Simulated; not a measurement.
## Single-point calculation of GaP

GaP (P3m1, 12 atoms in the cell), computed with DFT, PBEsol, plane waves, PAW, no spin polarisation.

The structure was built on a prototype by a generator; it need not be a known phase. Figures and captions count atoms from 1; the log counts them from 0 in places.

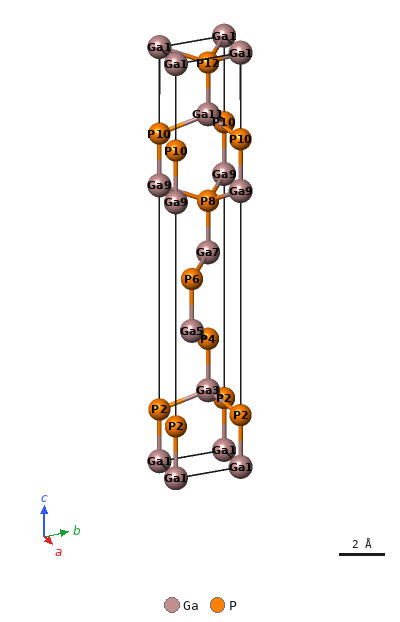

*The structure (ball-and-stick view of the cell of the calculation, seen slightly off an axis; atoms are numbered from 1 in the order of the input).*

Near neighbours in the crystal (not all of them lie inside the picture): Ga has 4 P at 2.35 to 2.37 Å; P has 4 Ga at 2.35 to 2.37 Å.

Input:
```yaml
crystal:
  lattice:
    - [3.8366386064, 0.0, 0.0]
    - [-1.9183193032, 3.3226264983, 0.0]
    - [0.0, 0.0, 18.9160392466]
  atoms:
    - { symbol: Ga, position: [0.0, 0.0, 0.0003527183] }
    - { symbol: P, position: [0.0, 0.0, 0.125331103] }
    - { symbol: Ga, position: [0.3333333333, 0.6666666667, 0.1671009124] }
    - { symbol: P, position: [0.3333333333, 0.6666666667, 0.2914041144] }
    - { symbol: Ga, position: [0.6666666667, 0.3333333333, 0.3333367844] }
    - { symbol: P, position: [0.6666666667, 0.3333333333, 0.4583945293] }
    - { symbol: Ga, position: [0.3333333333, 0.6666666667, 0.5001549608] }
    - { symbol: P, position: [0.3333333333, 0.6666666667, 0.6244490786] }
    - { symbol: Ga, position: [0.0, 0.0, 0.6663786535] }
    - { symbol: P, position: [0.0, 0.0, 0.7913761127] }
    - { symbol: Ga, position: [0.3333333333, 0.6666666667, 0.8334113694] }
    - { symbol: P, position: [0.3333333333, 0.6666666667, 0.9583096633] }
basis:
  ecutwfc: 420
kpoints:
  mp_grid: { grid: [12, 12, 2] }
hamiltonian:
  xc: pbesol
scf:
  occupations: { method: methfessel_paxton, width: 0.05 }
  convergence: { dr2_threshold: 1.0e-11 }
output:
  forces: true
  eigenvalues: true
  stress: true
```

Run on 1 thread of AMD EPYC (Zen 3), 189 GiB of memory available, shared host.

Command:
```bash
dft run input.yaml --threads 1 --pin off --max-ram 2560MiB --backend cpu --events-out ev --progress --plain --runs-dir out
```

What the program printed:
```
Engine: dft, x86_64-unknown-linux-gnu
Pseudopotentials: kind: paw
Pseudopotential: Ga, paw, valence charge 13, recommended cutoff 420 eV (normal), Ga.paw
Pseudopotential: P, paw, valence charge 5, recommended cutoff 420 eV (normal), P.paw
Functional definition: PBEsol
  exchange = pbesol_x
  correlation = pbesol_c
Crystal: 12 atoms, lattice volume = 241.136 Å³
Basis set: ecut = 420 eV, 4695 PW (Γ), exchange–correlation on 54×54×256 points (8 copies of the dense FFT grid, shifted against one another)
Bands: 66, of which v1, the nominal top of the filled ones, is band 54 counted from 1 (53 counted from 0)
Symmetry: 6 space group operations
Space group: P3m1 (ITA 156), of the structure as read, at distance tolerance 6.2e-5 Å
k-points: 38 of 288 (time reversal used)
Non-local potential: Ga, projectors of the file, l = 0: 2, l = 1: 2, l = 2: 3, l = 3: 1
Non-local potential: P, projectors of the file, l = 0: 2, l = 1: 2, l = 2: 2
PAW form: soft (Blöchl's): semilocal exchange-correlation on the pseudo side does not see the compensation charge
PAW frozen core: Ga, regenerated for the run's functional, and the local potential with it (the file was generated under x = pbe(κ = 0.804, μ = 0.2195149727645171), c = pbe(β = 0.06672455060314922))
PAW frozen core: P, regenerated for the run's functional, and the local potential with it (the file was generated under x = pbe(κ = 0.804, μ = 0.2195149727645171), c = pbe(β = 0.06672455060314922))
PAW one-centre angular grid: Ga, 590 points (default); XC on 64 Gauss nodes
PAW one-centre angular grid: P, 110 points (default); XC on 64 Gauss nodes
Initial density: superposition of atomic densities (neutral atoms: chi_scale 0, normalization atom), corrected by the library's trained network
Initial wavefunctions: pseudopotential atomic-orbital guess
Functional: x = pbesol(κ = 0.804, μ = 0.12345679012345678), c = pbesol(β = 0.046)
SCF iter   1: F=—  HF=-26904.320050 eV  |F-HF|=—  |Δ(HF+E_count)|=         —  Δρ=4.47e-3  dr2=7.98e-2  ethr=1.77e-3  ⟨swp⟩=8.4  Hψ=11878  notcnv=0  defer=8
preconditioner: auto → Resta (q_TF=auto, 2.386 Å⁻¹)  ε∞=4.2  [insulator: Δε(μ)=1.330 eV  Ē_g=13.853 eV  σ=0.050 eV  W_gap=1.00  n_scr=68 (ndim 8)  ℏωp=24.9 eV  f_vac=0.018  D(μ)=-0.00/eV (n_scr^D=0)  ε∞_Penn≈4.2]
SCF iter   2: F=—  HF=-26904.287224 eV  |F-HF|=—  |Δ(HF+E_count)|=   3.28e-2  S|Δr|=    0.00e0  Δρ=2.37e-3  dr2=1.70e-2  ethr=7.39e-5  ⟨swp⟩=2.5  Hψ=4474  notcnv=0  defer=155
SCF iter   3: F=—  HF=-26904.284955 eV  |F-HF|=—  |Δ(HF+E_count)|=   2.27e-3  S|Δr|=    0.00e0  Δρ=1.11e-3  dr2=2.14e-3  ethr=1.58e-5  ⟨swp⟩=2.0  Hψ=4373  notcnv=0  defer=62
automatic band count: iteration 3 solves 63 bands in place of 66: the levels show a gap, and the empty bands left out lie too high to hold charge; the band table lists the bands solved (type scf.n_extra_bands for more)
SCF iter   4: F=—  HF=-26904.283126 eV  |F-HF|=—  |Δ(HF+E_count)|=   1.83e-3  S|Δr|=    0.00e0  Δρ=3.64e-4  dr2=4.68e-4  ethr=1.98e-6  ⟨swp⟩=2.0  Hψ=4347  notcnv=0  defer=62
SCF iter   5: F=—  HF=-26904.283294 eV  |F-HF|=—  |Δ(HF+E_count)|=   1.68e-4  S|Δr|=    0.00e0  Δρ=1.17e-4  dr2=5.01e-5  ethr=4.33e-7  ⟨swp⟩=3.0  Hψ=4414  notcnv=0  defer=62
SCF iter   6: F=—  HF=-26904.283332 eV  |F-HF|=—  |Δ(HF+E_count)|=   3.79e-5  S|Δr|=    0.00e0  Δρ=2.39e-5  dr2=2.01e-6  ethr=4.64e-8  ⟨swp⟩=2.0  Hψ=4368  notcnv=0  defer=62
SCF iter   7: F=—  HF=-26904.283409 eV  |F-HF|=—  |Δ(HF+E_count)|=   7.66e-5  S|Δr|=    0.00e0  Δρ=1.33e-5  dr2=1.64e-6  ethr=1.86e-9  ⟨swp⟩=2.6  Hψ=4461  notcnv=0  defer=62
SCF iter   8: F=—  HF=-26904.283409 eV  |F-HF|=—  |Δ(HF+E_count)|=   2.75e-7  S|Δr|=    0.00e0  Δρ=3.11e-6  dr2=2.55e-8  ethr=1.51e-9  ⟨swp⟩=2.0  Hψ=4363  notcnv=0  defer=62
SCF iter   9: F=—  HF=-26904.283409 eV  |F-HF|=—  |Δ(HF+E_count)|=   4.21e-8  S|Δr|=    0.00e0  Δρ=1.65e-6  dr2=8.25e-9  ethr=2.36e-11  ⟨swp⟩=2.4  Hψ=4459  notcnv=0  defer=62
SCF iter  10: F=—  HF=-26904.283409 eV  |F-HF|=—  |Δ(HF+E_count)|=   1.09e-9  S|Δr|=    0.00e0  Δρ=4.47e-7  dr2=6.02e-10  ethr=7.64e-12  ⟨swp⟩=2.0  Hψ=4393  notcnv=0  defer=62
SCF iter  11: F=—  HF=-26904.283409 eV  |F-HF|=—  |Δ(HF+E_count)|=  1.24e-10  S|Δr|=    0.00e0  Δρ=1.50e-7  dr2=7.33e-11  ethr=1.00e-12  ⟨swp⟩=2.0  Hψ=4200  notcnv=0  defer=62
SCF iter  12: F=—  HF=-26904.283409 eV  |F-HF|=—  |Δ(HF+E_count)|=  3.27e-11  S|Δr|=    0.00e0  Δρ=4.54e-8  dr2=1.38e-11  ethr=1.00e-12  ⟨swp⟩=12.5  Hψ=12944  notcnv=0
SCF iter  13: F=-26904.283409 eV  HF=-26904.283409 eV  |F-HF|=7.28e-12  |Δ(HF+E_count)|=  1.82e-11  S|Δr|=    0.00e0  Δρ=1.99e-8  dr2=1.77e-12  ethr=1.00e-12  ⟨swp⟩=6.1  Hψ=10921  notcnv=0
SCF 1 converged in 13 iterations: F = -26904.283409 eV  dr2 = 1.77e-12
  greatest PAW one-centre occupation: 0.994 electrons in one spin orbital (limit 2), on the Ga atom at site 10 (counted from 0), in its partial waves of l = 2
```

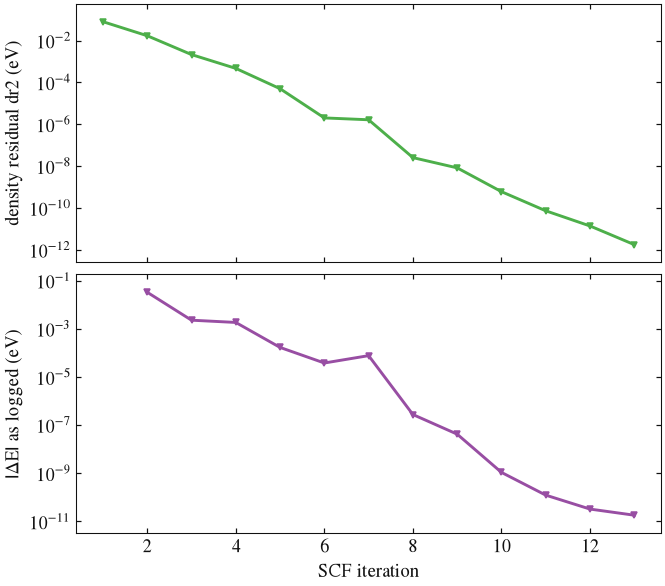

*Convergence of the self-consistent field: density residual dr2 and size of the energy change against the SCF iteration.*

The residual falls at every step.

```
SCF converged after 13 iterations
Stability not checked: this state was not tested for a lower state beside it, because cold or Methfessel-Paxton smearing, or corrected tetrahedra, fill the levels in a way that the test cannot read (fill_not_monotonic; see scf.lower_state_search)
Free energy (F): -26904.283409 eV
Harris-Foulkes:  -26904.283409 eV  (|F-HF|=7.28e-12)
Internal energy: -26904.283409 eV  (E = F + TS)
E sigma→0 (E₀):  -26904.283409 eV
Fermi energy:    7.843459 eV
Step filling:    the computed levels leave a gap of 1.3789 eV = 27.6 smearing widths at the electron count; against every level under it full and every level over it empty, smearing changes F+E_penalty+E_count by +3.65e-84 meV and its σ→0 estimate by -3.44e-82 meV
--- Per-component energies (eV) ---
  E_band       = -354.250157
  E_kinetic    = 1117.865765
  E_local      = -13191.629323  (includes V_loc(G=0)·N_el)
  E_nonlocal   = 2760.696715
  E_hartree    = 6093.494793
  E_xc         = -778.576853
  E_vxc        = -714.785413  (∫ρ·V_xc dr)
  E_paw        = -15021.992135  (= ΣΔE_a)
  E_vpaw       = -2513.386756  (= ΣTr[D̂ρ^β])
  E_aug_tail   = -0.000638  (compensation charges beyond the density's cutoff)
  E_ewald      = -7889.596176
  E_core_change = 5.454443  (= ΣΔE_core)
  E_smearing   = 0.000000  (= −TS)
  E_closure    = 0.000000  (closes the sum)
  Σ components = -26904.283409   (vs F -26904.283409, Δ=0.00e0)
--- Forces (eV/Å), atoms counted from 1 ---
  atom   1  Ga     0.00000000     0.00000000     0.00002002
  atom   2  P      0.00000000     0.00000000     0.00061020
  atom   3  Ga    -0.00000000    -0.00000000    -0.00035999
  atom   4  P      0.00000000     0.00000000    -0.00030323
  atom   5  Ga    -0.00000000    -0.00000000     0.00036483
  atom   6  P     -0.00000000    -0.00000000     0.00027572
  atom   7  Ga     0.00000000     0.00000000    -0.00035221
  atom   8  P     -0.00000000    -0.00000000    -0.00032807
  atom   9  Ga     0.00000000     0.00000000     0.00022666
  atom  10  P      0.00000000     0.00000000     0.00020121
  atom  11  Ga    -0.00000000    -0.00000000    -0.00009141
  atom  12  P     -0.00000000    -0.00000000    -0.00026373
  max |Σ_I F_I| component: 1.27e-9 eV/Å
--- Stress (GPa, compression-positive) ---
        0.001711       0.000000       0.000000
        0.000000       0.001711      -0.000000
        0.000000      -0.000000      -0.001273
  P = ⅓ Tr σ = 0.0007 GPa (0.007 kbar)
--- Band table (eV; the first three rows and the last of 38) ---
  k-point 0: bands = ["-7.5687", "-7.5500", "-7.5481", "-7.5079", "-7.5060", "-7.4838", "-7.4815", "-7.4815", "-7.4785", "-7.4785", "-7.4742", "-7.4742", "-7.4676", "-7.4676", "-7.4649", "-7.4649", "-7.4621", "-7.4621", "-7.3892", "-7.3892", "-7.3853", "-7.3853", "-7.3840", "-7.3840", "-7.3772", "-7.3772", "-7.3740", "-7.3740", "-7.3712", "-7.3712", "-5.4982", "-5.1428", "-5.1357", "-4.1808", "-4.1780", "-3.3975", "0.3381", "1.7790", "1.7884", "4.6137", "4.6215", "5.9260", "5.9260", "6.1633", "6.1633", "6.1802", "6.1802", "6.7540", "6.7540", "6.7799", "6.7799", "7.0258", "7.1534", "7.1534", "8.5323", "8.8149", "8.8928", "8.9798", "9.5982", "9.7260", "10.7947", "10.7947", "11.0458"]
  k-point 1: bands = ["-7.5639", "-7.5631", "-7.5290", "-7.5281", "-7.4907", "-7.4896", "-7.4813", "-7.4813", "-7.4791", "-7.4791", "-7.4732", "-7.4732", "-7.4688", "-7.4688", "-7.4637", "-7.4637", "-7.4627", "-7.4627", "-7.3892", "-7.3892", "-7.3856", "-7.3856", "-7.3835", "-7.3835", "-7.3778", "-7.3778", "-7.3733", "-7.3733", "-7.3715", "-7.3715", "-5.4110", "-5.4029", "-4.7189", "-4.7109", "-3.6516", "-3.6477", "0.7543", "0.7611", "3.1138", "3.1337", "5.9822", "5.9822", "5.9968", "5.9968", "6.1067", "6.1179", "6.4258", "6.4258", "6.4703", "6.4703", "7.0250", "7.0250", "7.0561", "7.0561", "8.5722", "8.6679", "9.1172", "9.3616", "9.5377", "9.6346", "10.8767", "10.8767", "10.9625"]
  k-point 2: bands = ["-7.5703", "-7.5526", "-7.5510", "-7.5130", "-7.5116", "-7.4880", "-7.4814", "-7.4792", "-7.4760", "-7.4752", "-7.4726", "-7.4716", "-7.4653", "-7.4647", "-7.4628", "-7.4621", "-7.4601", "-7.4591", "-7.3908", "-7.3894", "-7.3866", "-7.3856", "-7.3851", "-7.3839", "-7.3787", "-7.3766", "-7.3757", "-7.3735", "-7.3728", "-7.3704", "-5.4160", "-5.0635", "-5.0565", "-4.1082", "-4.1053", "-3.3310", "0.3853", "1.7995", "1.8092", "4.5114", "4.5210", "5.2823", "5.5583", "5.5843", "5.7643", "6.0176", "6.0277", "6.2992", "6.3174", "6.4684", "6.6405", "6.6605", "6.9314", "7.0599", "9.0791", "9.3305", "9.4063", "9.4627", "10.0219", "10.1506", "10.7115", "10.9172", "10.9466"]
  k-point 37: bands = ["-7.5853", "-7.5837", "-7.5802", "-7.5786", "-7.5786", "-7.5778", "-7.4603", "-7.4546", "-7.4520", "-7.4403", "-7.4402", "-7.4399", "-7.4357", "-7.4348", "-7.4345", "-7.4343", "-7.4297", "-7.4287", "-7.3952", "-7.3947", "-7.3894", "-7.3888", "-7.3872", "-7.3857", "-7.3843", "-7.3833", "-7.3826", "-7.3765", "-7.3722", "-7.3707", "-2.7369", "-2.7243", "-2.7118", "-2.6859", "-2.6666", "-2.6590", "0.4028", "0.5199", "0.6362", "0.8040", "0.8206", "0.8259", "2.5390", "2.7503", "2.8162", "3.4797", "3.4853", "3.8727", "4.3139", "4.3226", "4.5379", "4.8911", "5.0532", "5.4131", "9.3290", "9.6101", "9.8443", "10.0609", "10.7281", "10.9769", "11.4332", "11.4614", "12.1270"]
```

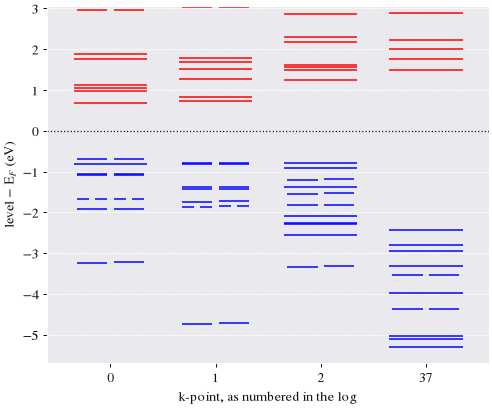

*Kohn–Sham levels near the Fermi level (dotted) at the few k-points that the log prints; levels within 0.02 eV of each other stand side by side.*

Among these points the highest filled and lowest empty levels are 1.38 eV apart, which is the gap on the mesh.

Results in brief:

```csv
quantity,value
outcome,converged
space group (tolerance 0.01 Å),P3m1 (156)
electrons treated,108
free energy,−26904.2834 eV
Fermi energy,7.843 eV
gap on the k-point mesh,1.38 eV
pressure,0.00 GPa
largest force (length of the vector),0.001 eV/Å
wall time,3 min
peak memory,0.71 GiB
```

Settings chosen away from the usual ones: scf.convergence.dr2_threshold set to 1e-11; scf.occupations.method set to methfessel_paxton (from gaussian); scf.occupations.width set to 0.05 (from 0.02).
